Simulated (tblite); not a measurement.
## Geometry relaxation of C3H8BSSi (part 1 of 4)

System: C3H8BSSi, multiplicity 2, SMILES [SiH3]SB[C]1CC1.
Method: GFN2-xTB geometry optimisation, gas phase (tblite 0.8.0).

It belongs to a series of runs on one base structure; here: H removed from sp3 C.

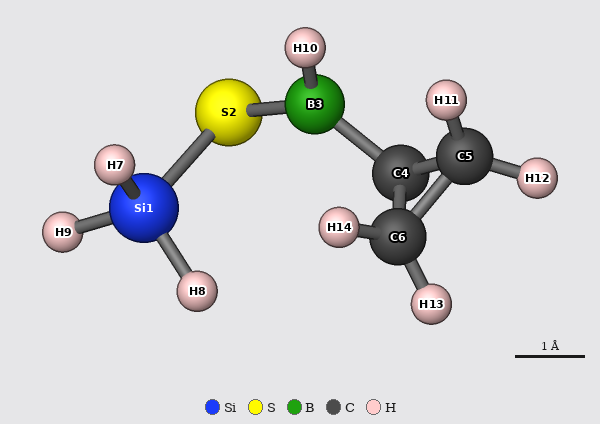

*The structure as given in the input (ball-and-stick view, seen at a tilt; atoms are numbered from 1 in the order of the input).*

Bond lengths as drawn: B–C 1.60 Å, B–H 1.19 Å, B–S 1.86 Å, C–C 1.51 to 1.52 Å, C–H 1.11 to 1.12 Å, H–Si 1.46 to 1.48 Å and S–Si 2.15 Å.

Input
```
{"job": {"kind": "relax", "xc": "GFN2-xTB", "basis": "xTB"}, "charge": 0, "multiplicity": 2}
Si     2.610700    -0.173400     0.189900
S      1.498200     0.326800     1.959500
B     -0.035000     0.747500     0.991900
C     -1.128100    -0.378500     0.675400
C     -2.320500     0.135000    -0.102900
C     -1.249600    -0.669200    -0.811900
H      2.654400     1.002900    -0.702300
H      1.948100    -1.281300    -0.499900
H      3.975100    -0.569500     0.557700
H     -0.195300     1.856400     0.602800
H     -2.328200     1.211000    -0.392900
H     -3.262600    -0.435000     0.053600
H     -1.561500    -1.704500    -1.041700
H     -0.606300    -0.068600    -1.501500
```

The first line tells a small driver script what to run in tblite; the rest is the geometry in Å.

Command:
```bash
OMP_NUM_THREADS=1 python <driver script> task.json out
```

Log
```
step      E/eV     max force
  0    -452.01852    3.326
  1    -452.27829    2.114
  2    -452.47713    1.168
  3    -452.51270    0.585
  4    -452.56877    0.632
  5    -452.60689    0.846
  6    -452.65941    0.742
  7    -452.68521    0.545
  8    -452.71209    0.511
  9    -452.74349    0.768
 10    -452.79336    1.137
 11    -452.86669    1.321
 12    -452.96579    1.211
 13    -453.06935    0.781
 14    -453.11737    0.646
 15    -453.14083    0.517
 16    -453.17935    0.784
 17    -453.20185    0.490
 18    -453.24028    0.520
 19    -453.26828    0.634
 20    -453.29787    0.571
 21    -453.32131    0.356
 22    -453.34073    0.486
 23    -453.35741    0.617
 24    -453.37522    0.482
 25    -453.38462    0.188
 26    -453.38922    0.206
 27    -453.39334    0.316
 28    -453.39962    0.411
 29    -453.41233    0.413
 30    -453.42130    0.223
 31    -453.42626    0.167
 32    -453.42923    0.238
 33    -453.43528    0.318
 34    -453.44391    0.317
 35    -453.45324    0.300
 36    -453.46160    0.220
 37    -453.47047    0.294
 38    -453.47884    0.373
 39    -453.49084    0.295
 40    -453.50641    0.316
 41    -453.51905    0.256
 42    -453.52717    0.254
 43    -453.53209    0.214
 44    -453.53538    0.182
 45    -453.53762    0.155
 46    -453.53896    0.096
 47    -453.53998    0.082
 48    -453.54094    0.078
 49    -453.54259    0.109
 50    -453.54374    0.101
 51    -453.54484    0.079
 52    -453.54578    0.082
 53    -453.54674    0.078
 54    -453.54768    0.095
 55    -453.54868    0.094
 56    -453.54981    0.092
 57    -453.55118    0.105
 58    -453.55267    0.105
 59    -453.55401    0.076
 60    -453.55507    0.094
 61    -453.55595    0.097
 62    -453.55671    0.070
 63    -453.55730    0.053
 64    -453.55774    0.040
 65    -453.55812    0.056
 66    -453.55859    0.066
 67    -453.55919    0.074
 68    -453.55983    0.063
 69    -453.56040    0.062
 70    -453.56097    0.068
 71    -453.56176    0.074
 72    -453.56299    0.101
 73    -453.56461    0.095
 74    -453.56611    0.090
 75    -453.56711    0.080
 76    -453.56790    0.074
 77    -453.56917    0.099
 78    -453.57158    0.131
 79    -453.57487    0.133
 80    -453.57701    0.115
 81    -453.57755    0.096
 82    -453.57871    0.057
 83    -453.57902    0.050
 84    -453.58000    0.041
 85    -453.58063    0.049
 86    -453.58121    0.049
 87    -453.58153    0.057
 88    -453.58199    0.059
 89    -453.58250    0.052
 90    -453.58298    0.057
 91    -453.58326    0.040
 92    -453.58341    0.035
 93    -453.58355    0.030
 94    -453.58376    0.051
 95    -453.58414    0.089
 96    -453.58479    0.118
 97    -453.58560    0.117
 98    -453.58627    0.077
 99    -453.58664    0.047
100    -453.58685    0.049
101    -453.58711    0.048
102    -453.58742    0.040
103    -453.58765    0.034
104    -453.58780    0.038
105    -453.58790    0.027
106    -453.58804    0.026
107    -453.58813    0.032
108    -453.58824    0.027
109    -453.58830    0.018
110    -453.58832    0.011
111    -453.58834    0.012
112    -453.58836    0.019
113    -453.58839    0.023
114    -453.58842    0.021
115    -453.58844    0.012
116    -453.58845    0.005
```

Trajectory as extended XYZ (Å, eV, eV/Å), 57 of the 117 frames kept, from step=0 to step=116
```
14
Properties=species:S:1:pos:R:3:forces:R:3 step=0 energy=-452.01852
Si    2.6107   -0.1734    0.1899    0.2680   0.0450  -0.3020
S     1.4982    0.3268    1.9595   -0.4330   0.2220  -0.6020
B    -0.0350    0.7475    0.9919   -0.3290  -1.5880   0.7090
C    -1.1281   -0.3785    0.6754    0.9850   2.8790  -1.3440
C    -2.3205    0.1350   -0.1029    0.0080  -0.7230  -0.2070
C    -1.2496   -0.6692   -0.8119   -0.4230  -0.0270   0.4860
H     2.6544    1.0029   -0.7023   -0.0300  -0.1950   0.1700
H     1.9481   -1.2813   -0.4999   -0.0060   0.0560   0.0410
H     3.9751   -0.5695    0.5577   -0.3400   0.1490   0.1700
H    -0.1953    1.8564    0.6028    0.0870  -0.4100   0.2290
H    -2.3282    1.2110   -0.3929   -0.5800  -0.9820   0.6370
H    -3.2626   -0.4350    0.0536    0.6000   0.9930  -0.1570
H    -1.5615   -1.7045   -1.0417    0.6400   0.7830  -0.2860
H    -0.6063   -0.0686   -1.5015   -0.4450  -1.2030   0.4550
14
Properties=species:S:1:pos:R:3:forces:R:3 step=2 energy=-452.47713
Si    2.6196   -0.1716    0.1772   -0.1040  -0.0310  -0.0430
S     1.4830    0.3337    1.9317    0.2630  -0.1410  -0.1150
B    -0.0451    0.6973    1.0218    0.6100   0.9350   0.3450
C    -1.0871   -0.2598    0.6196   -0.4420  -0.2390  -0.4350
C    -2.3198    0.1208   -0.1151    0.0960   0.1060  -0.1370
C    -1.2612   -0.6701   -0.7995   -0.0260  -0.0140  -0.0010
H     2.6531    0.9954   -0.6959   -0.0010   0.0550  -0.0630
H     1.9478   -1.2789   -0.4983   -0.0120  -0.0030  -0.0240
H     3.9605   -0.5625    0.5678   -0.0480   0.0600   0.2260
H    -0.1895    1.8271    0.6203    0.1110  -0.4020   0.4670
H    -2.3599    1.1653   -0.3642   -0.5520   0.2710  -0.0250
H    -3.2441   -0.3943    0.0511   -0.2660   0.0910   0.2690
H    -1.5309   -1.6760   -1.0549    0.2630  -0.3060  -0.0940
H    -0.6271   -0.1269   -1.4838    0.1080  -0.3830  -0.3700
14
Properties=species:S:1:pos:R:3:forces:R:3 step=4 energy=-452.56877
Si    2.6168   -0.1732    0.1703    0.0410  -0.0230  -0.1090
S     1.4970    0.3265    1.9207    0.3480  -0.1460   0.2000
B    -0.0227    0.7251    1.0463   -0.2730  -0.4880   0.0020
C    -1.0873   -0.2359    0.5930    0.3440   0.1440   0.2320
C    -2.3243    0.1257   -0.1267   -0.0770   0.1120  -0.1080
C    -1.2639   -0.6762   -0.8044   -0.0360  -0.0050  -0.1510
H     2.6528    0.9969   -0.6983    0.0030   0.0480  -0.0780
H     1.9467   -1.2789   -0.4999   -0.0370  -0.0580  -0.0730
H     3.9536   -0.5569    0.5844   -0.0550   0.0550   0.1860
H    -0.1818    1.8040    0.6519    0.0260   0.5850   0.2380
H    -2.4013    1.1713   -0.3598   -0.3850   0.2840  -0.1790
H    -3.2533   -0.3778    0.0666   -0.1380  -0.0030   0.2330
H    -1.5077   -1.6871   -1.0632    0.0940  -0.3450   0.0240
H    -0.6251   -0.1640   -1.5030    0.1460  -0.1590  -0.4170
14
Properties=species:S:1:pos:R:3:forces:R:3 step=6 energy=-452.65941
Si    2.6170   -0.1767    0.1527    0.1290   0.0020  -0.0960
S     1.5383    0.3066    1.9199    0.0290  -0.0840   0.2450
B    -0.0067    0.7300    1.0814   -0.3320  -0.5590  -0.2130
C    -1.0722   -0.1953    0.5627    0.1030   0.0890  -0.0860
C    -2.3336    0.1396   -0.1482   -0.0710   0.0440   0.0670
C    -1.2701   -0.6845   -0.8201    0.0080  -0.0120  -0.1540
H     2.6524    1.0018   -0.7073    0.0060  -0.0030  -0.0750
H     1.9426   -1.2834   -0.5077   -0.0220  -0.0690  -0.1070
H     3.9400   -0.5453    0.6202   -0.0170   0.0250   0.0770
H    -0.1693    1.8160    0.7140    0.0290   0.6690   0.3200
H    -2.4840    1.1944   -0.3670    0.0080  -0.1640  -0.2740
H    -3.2708   -0.3543    0.1039    0.3320  -0.0100   0.0910
H    -1.4695   -1.7222   -1.0698   -0.0860   0.0790   0.3100
H    -0.6149   -0.2272   -1.5566   -0.1150  -0.0050  -0.1050
14
Properties=species:S:1:pos:R:3:forces:R:3 step=8 energy=-452.71209
Si    2.6226   -0.1788    0.1381   -0.0250  -0.0060   0.0630
S     1.5625    0.2889    1.9306   -0.2760  -0.0640  -0.0870
B    -0.0092    0.7158    1.0907    0.1090   0.3200  -0.1210
C    -1.0637   -0.1709    0.5340   -0.0810  -0.0040  -0.2750
C    -2.3388    0.1501   -0.1586    0.1140  -0.0710  -0.0550
C    -1.2745   -0.6884   -0.8365   -0.0710   0.0400  -0.0240
H     2.6527    1.0047   -0.7176    0.0100  -0.0400  -0.0550
H     1.9395   -1.2895   -0.5187    0.0480   0.0150  -0.0680
H     3.9318   -0.5371    0.6464    0.0450  -0.0050  -0.0010
H    -0.1588    1.8533    0.7756    0.0650  -0.0510   0.5040
H    -2.5326    1.1986   -0.3890    0.2020  -0.2470  -0.2870
H    -3.2630   -0.3427    0.1328    0.2850  -0.1270   0.0590
H    -1.4525   -1.7395   -1.0544   -0.1970   0.1490   0.3310
H    -0.6166   -0.2650   -1.5955   -0.2290   0.0910   0.0160
14
Properties=species:S:1:pos:R:3:forces:R:3 step=10 energy=-452.79336
Si    2.6295   -0.1827    0.1231   -0.1840  -0.0280   0.2270
S     1.5708    0.2562    1.9399   -0.4020  -0.0810  -0.4460
B    -0.0108    0.7129    1.0898    0.4790   1.0140   0.1890
C    -1.0480   -0.1301    0.4746    0.1160   0.1680  -0.1140
C    -2.3386    0.1588   -0.1798    0.1290  -0.1330  -0.2260
C    -1.2873   -0.6911   -0.8654   -0.0480  -0.0010   0.1100
H     2.6542    1.0041   -0.7379    0.0150  -0.1240   0.0300
H     1.9401   -1.2970   -0.5421    0.1540   0.1390   0.0080
H     3.9240   -0.5256    0.6835    0.0420  -0.0180  -0.1150
H    -0.1387    1.9131    0.9137   -0.0150  -0.6930   0.4310
H    -2.5809    1.1811   -0.4526    0.2660  -0.0690  -0.2710
H    -3.2228   -0.3407    0.1810   -0.0440  -0.2710   0.0760
H    -1.4502   -1.7515   -0.9977   -0.2500  -0.0550   0.1440
H    -0.6419   -0.3080   -1.6522   -0.2570   0.1540  -0.0430
14
Properties=species:S:1:pos:R:3:forces:R:3 step=12 energy=-452.96579
Si    2.6334   -0.1927    0.1093   -0.1660  -0.1120   0.1900
S     1.5498    0.1846    1.9236   -0.1700  -0.1280  -0.4020
B     0.0079    0.7649    1.1006    0.1580   1.1640   0.2940
C    -0.9907   -0.0084    0.3435    0.2500   0.4640  -0.0610
C    -2.3357    0.1629   -0.2358    0.0160  -0.0600   0.1010
C    -1.3135   -0.7017   -0.9147    0.3130  -0.1950   0.4360
H     2.6586    0.9894   -0.7743    0.0260  -0.2090   0.1830
H     1.9550   -1.3007   -0.5894    0.2320   0.1800   0.0670
H     3.9092   -0.5035    0.7459   -0.0320  -0.0140  -0.2810
H    -0.1019    1.9849    1.2254   -0.2560  -0.9910   0.0060
H    -2.6520    1.1272   -0.6039    0.1360   0.0670  -0.1810
H    -3.1318   -0.3533    0.2803   -0.1490  -0.0860  -0.0500
H    -1.4663   -1.7694   -0.8677   -0.0470  -0.1310  -0.1180
H    -0.7227   -0.3848   -1.7648   -0.3100   0.0520  -0.1840
14
Properties=species:S:1:pos:R:3:forces:R:3 step=15 energy=-453.14083
Si    2.6294   -0.2136    0.1042    0.1540  -0.0760  -0.1070
S     1.4996    0.1026    1.8683   -0.1720  -0.0080   0.0570
B     0.0203    0.8884    1.1232   -0.2540  -0.1860  -0.2430
C    -0.9057    0.1884    0.1914   -0.2130  -0.0540   0.1240
C    -2.3202    0.1658   -0.2739    0.0970   0.3230   0.2870
C    -1.2996   -0.7222   -0.9137    0.4450   0.0950   0.1740
H     2.6656    0.9511   -0.7873    0.0280  -0.0110   0.1590
H     1.9933   -1.2910   -0.6320    0.0700  -0.1890  -0.0980
H     3.8918   -0.4836    0.7764    0.0760  -0.0640  -0.2650
H    -0.1002    1.9733    1.5466   -0.5110   0.0110  -0.0450
H    -2.7096    1.0547   -0.7668   -0.0030  -0.2330   0.0760
H    -3.0389   -0.3583    0.3673    0.1730   0.4150  -0.2550
H    -1.4760   -1.7849   -0.7463    0.4390   0.1900  -0.0650
H    -0.8505   -0.4711   -1.8793   -0.3280  -0.2120   0.2020
14
Properties=species:S:1:pos:R:3:forces:R:3 step=17 energy=-453.20185
Si    2.6318   -0.2209    0.1028    0.0160  -0.0970  -0.0180
S     1.4862    0.0996    1.8607   -0.1150   0.0220   0.0080
B     0.0085    0.8920    1.1115    0.1640  -0.0010   0.1810
C    -0.9069    0.2029    0.1971   -0.0370  -0.2340   0.0860
C    -2.3064    0.1792   -0.2556   -0.0060  -0.0140  -0.1490
C    -1.2683   -0.7186   -0.8875   -0.2250   0.0400  -0.1330
H     2.6677    0.9444   -0.7710    0.0220   0.1340   0.0310
H     2.0036   -1.2963   -0.6340    0.0240  -0.2530  -0.1440
H     3.8974   -0.4891    0.7511    0.1930  -0.0980  -0.1380
H    -0.1409    1.9616    1.5421   -0.4420   0.1950   0.0790
H    -2.7033    1.0473   -0.7661   -0.0120  -0.0270  -0.0370
H    -3.0405   -0.3420    0.3533    0.0610   0.2450   0.0210
H    -1.4543   -1.7829   -0.7548    0.4070   0.1510   0.1500
H    -0.8752   -0.4777   -1.8719   -0.0490  -0.0630   0.0620
14
Properties=species:S:1:pos:R:3:forces:R:3 step=19 energy=-453.26828
Si    2.6374   -0.2434    0.0914   -0.1010  -0.1070  -0.0210
S     1.4645    0.0786    1.8482    0.0420   0.1060  -0.0950
B     0.0082    0.9121    1.1236   -0.1930   0.4730   0.3750
C    -0.8937    0.2387    0.1784    0.1220  -0.0300   0.0040
C    -2.2923    0.1994   -0.2607   -0.0570  -0.2100  -0.2460
C    -1.2538   -0.7136   -0.8791   -0.3440   0.1270  -0.1190
H     2.6733    0.9453   -0.7554   -0.0060   0.0520   0.0400
H     2.0228   -1.3285   -0.6614    0.0980  -0.0850  -0.0350
H     3.9161   -0.4984    0.7253    0.1110  -0.1070  -0.1060
H    -0.2253    1.9753    1.6201   -0.1260  -0.5030  -0.1900
H    -2.7293    1.0278   -0.8022    0.1430   0.0530  -0.0970
H    -3.0207   -0.2934    0.3666   -0.0500   0.0590   0.2070
H    -1.3812   -1.7779   -0.7246    0.1940  -0.0030   0.3220
H    -0.9269   -0.5224   -1.8924    0.1680   0.1770  -0.0380
14
Properties=species:S:1:pos:R:3:forces:R:3 step=21 energy=-453.32131
Si    2.6371   -0.2709    0.0826   -0.0200   0.0010  -0.0560
S     1.4373    0.0688    1.8288    0.1700   0.1900  -0.0620
B    -0.0094    0.9507    1.1457   -0.3460  -0.0370   0.0560
C    -0.8759    0.2697    0.1645   -0.0910   0.1770  -0.2170
C    -2.2817    0.2061   -0.2739   -0.1520  -0.0550   0.0630
C    -1.2537   -0.7035   -0.8759    0.0860  -0.0850  -0.0250
H     2.6783    0.9460   -0.7343   -0.0420  -0.0780   0.0640
H     2.0503   -1.3643   -0.6893    0.1040   0.0140   0.0360
H     3.9428   -0.5173    0.6841   -0.0930  -0.0930  -0.0840
H    -0.3207    1.9623    1.6801    0.0340  -0.3440  -0.0860
H    -2.7271    1.0078   -0.8460    0.1490   0.0940  -0.1040
H    -3.0019   -0.2484    0.3877   -0.1020  -0.0070   0.2210
H    -1.3055   -1.7664   -0.6706    0.0460   0.0150   0.2570
H    -0.9705   -0.5410   -1.9055    0.2570   0.2080  -0.0650
14
Properties=species:S:1:pos:R:3:forces:R:3 step=23 energy=-453.35741
Si    2.6350   -0.2874    0.0756    0.0500   0.0500  -0.0370
S     1.4273    0.0800    1.8111    0.1080   0.2260  -0.0150
B    -0.0406    0.9665    1.1596   -0.0400  -0.5630  -0.2500
C    -0.8728    0.2971    0.1441   -0.2070   0.1270  -0.1710
C    -2.2841    0.2039   -0.2789   -0.0970   0.0730   0.0910
C    -1.2500   -0.7003   -0.8749    0.2200  -0.0410   0.0390
H     2.6783    0.9416   -0.7164   -0.0520  -0.0490  -0.0100
H     2.0746   -1.3858   -0.7033    0.0430  -0.0050   0.0240
H     3.9545   -0.5374    0.6493   -0.1460  -0.0850  -0.0290
H    -0.3805    1.9317    1.7068   -0.0570   0.1210   0.2040
H    -2.7078    0.9997   -0.8777    0.0180   0.0130  -0.0330
H    -2.9975   -0.2230    0.4127   -0.0440   0.0350   0.0630
H    -1.2579   -1.7548   -0.6195    0.0200   0.0600   0.0700
H    -0.9790   -0.5325   -1.9107    0.1850   0.0380   0.0520
```

The GFN2-xTB geometry optimisation behind this (14 atoms in its input) needed 0.59 s (wall time) on one thread of Arm Neoverse V2, with a peak memory of 0.18 GiB. The host was shared with other jobs, which can slow a run.
